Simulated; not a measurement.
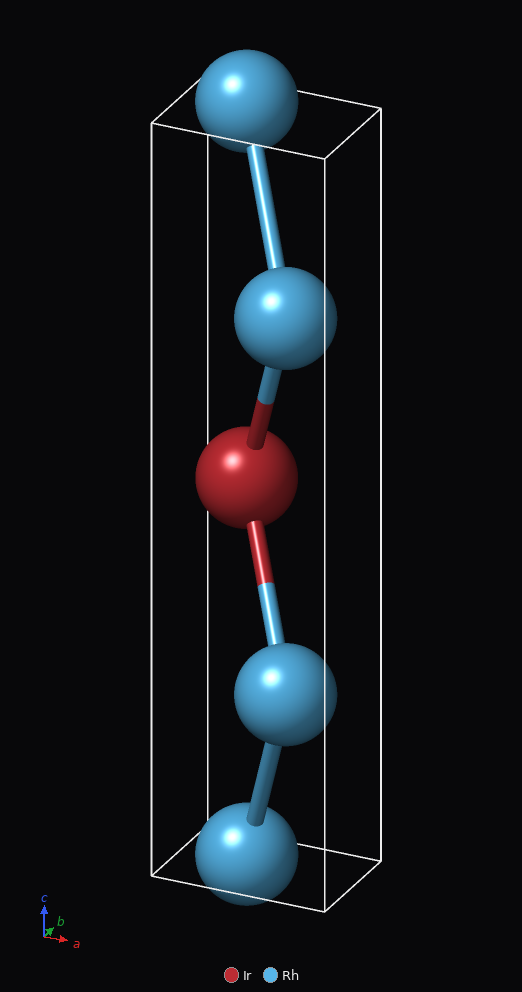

Structure drawing (ball-and-stick), viewed slightly off an axis. Atoms at the boundary of the conventional unit cell (the box) are drawn once for each face, edge or corner they touch. Cell: a = 2.73 Å, b = 2.73 Å, c = 8.81 Å, α = 90.00°, β = 90.00°, γ = 120.00°.

Provenance: a structure type filled with these elements by a generator (whether the compound takes this form wasn't checked). Earlier steps of the study, as a rule a relaxation of our own, may have changed the cell and positions, so they can lie some per cent off the listed ones. It went into a calculation with the program.

> What can be read from this drawing?

The solid is IrRh₃. Space group P-6m2 (No. 187), lattice primitive hexagonal. It has 4 atoms to the cell (1 Ir, 3 Rh). The coordination shell of Ir holds six Ir and six Rh in an anticuboctahedral arrangement (about 2.7 Å to Ir, 2.7 Å to Rh). Rh takes two kinds of site: 1c with twelve Rh in an anticuboctahedral arrangement at about 2.7 Å; 2i with nine Rh and three Ir in an anticuboctahedral arrangement (about 2.7 Å to Rh, 2.7 Å to Ir). The bonds build a three-dimensional framework.

Electronic-structure method: DFT PBE, scalar-relativistic, plane waves, PAW. Parameters: E_cut = 420 eV, Brillouin-zone sampling on an 18×18×6 mesh, Gaussian smearing of 0.1 eV, no spin polarisation.

> Predict the gap.

A metal: bands cross the Fermi level.

> How charged are the atoms, by the Bader scheme?

Ir -0.07 e; Rh -0.01 to +0.04 e.

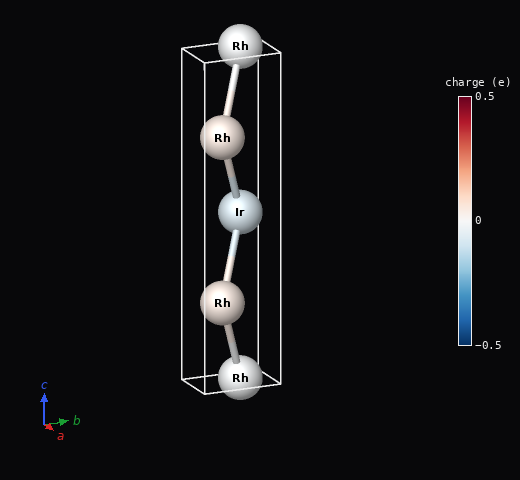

The atoms coloured by those charges. The run's cell of 4 atoms is drawn.

> Do the forces and the stress vanish for this geometry?

Yes. All forces vanish to within 0.01 eV/Å. The pressure is 0.0 GPa, close to zero.

Cost: the PBE single point behind this (4 atoms in its input) took 3.2 min (wall time) on one thread of Intel Xeon at 2.5 GHz (Skylake/Cascade Lake), with a peak memory of 0.68 GiB. Command: `dft run input.yaml --threads 1 --pin off --max-ram 2560MiB --backend cpu --events-out ev --progress --plain --runs-dir out`. The host was shared, so the time is rough. The program was a development build.
